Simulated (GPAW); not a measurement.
Two runs on PtSeS (1T monolayer).

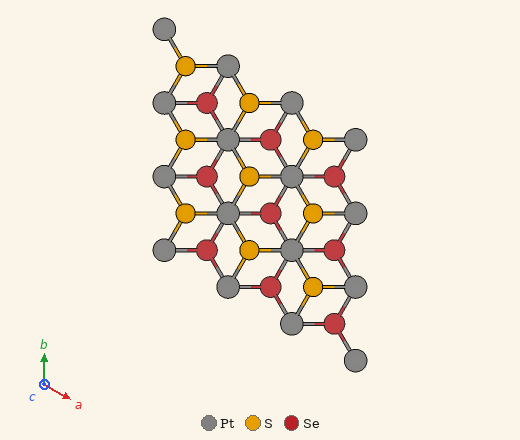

The structure (platinum grey, sulfur orange, selenium red). 3×3×1 cells are drawn. Some periodic images of atoms are drawn too.

The cell holds 3 atoms: 1 Pt, 1 S and 1 Se. Cell: a = 3.585 Å, b = 3.585 Å, c = 13.600 Å, α = 90.0°, β = 90.0°, γ = 120.0°. It derives from PtSeS. Vacuum lies along c.

```
Pt S Se
1.0
     3.58478    0.00000    0.00000
    -1.79239    3.10451    0.00000
     0.00000    0.00000   13.60000
Pt S Se
1 1 1
Cartesian
  0.0000 0.0000 6.8452
  0.0000 2.0697 8.0327
  1.7924 1.0348 5.5221
```

The structure was relaxed with LDA. The runs that relaxed it are not among those shown. Spin-orbit coupling is left out unless a run names it.

The first (GPAW, one-shot HSE06 on LDA, PAW, 12×12×1 mesh, static) moved the gap on the mesh from 1.52 eV to 2.30 eV.

Question: What gap does the second give (GPAW, G0W0 on LDA, extrapolated in the cutoff, PAW, 12×12×1 mesh, screening to 80 eV, full frequency, Hilbert transform)?

2.75 eV, that is +0.45 eV from the first. The hybrid holds a fixed share of exchange, while G0W0 computes the screening of this system.

These stock PAW sets were not made for GW; the filled d or f shell of Se lies in the frozen core, which bears on start and correction.

The program warns of a poor linear fit in the extrapolation of some level, so the extrapolated values are rough.

Wall times in the study that this comes from, which may hold more runs than are used here (GPAW, PtSeS, 3 atoms, k-mesh 12×12×1, cutoff 450 eV):

| run | level | bands | screening cutoff | frequencies | hardware | wall time |
| --- | --- | --- | --- | --- | --- | --- |
| SCF | LDA | – | – | – | 8 MPI ranks of Arm Neoverse V1, overloaded host | 57 s |
| states at fixed density | LDA | 255 | – | – | 8 MPI ranks of Arm Neoverse V1, shared host | 3.7 min |
| hybrid levels | HSE06 on LDA | – | – | – | 8 MPI ranks of Arm Neoverse V1, shared host | 13 s |
| G0W0 | LDA | – | 80 eV | full frequency | 8 MPI ranks of Arm Neoverse V1, shared host | 25 min |

Each time is that of one step. Some steps read the files of earlier runs, which need not all be listed here.

[Paths, hosts, dates, memory and timing lines, banners, echoed tables and standing remarks are left out of the program output.]

[Logs are printed without paths, hosts, clocks, repeated set-up lines and the standing remarks that a program may print on its own settings, such as how far it seeks lower states.]

[Runs of the session that timed out or met a known fault of the program may be left out.]

[Hosts, paths, dates, database ids (printed as entryN), source tags and the programs' standing remarks are cut or masked in the printed files.]
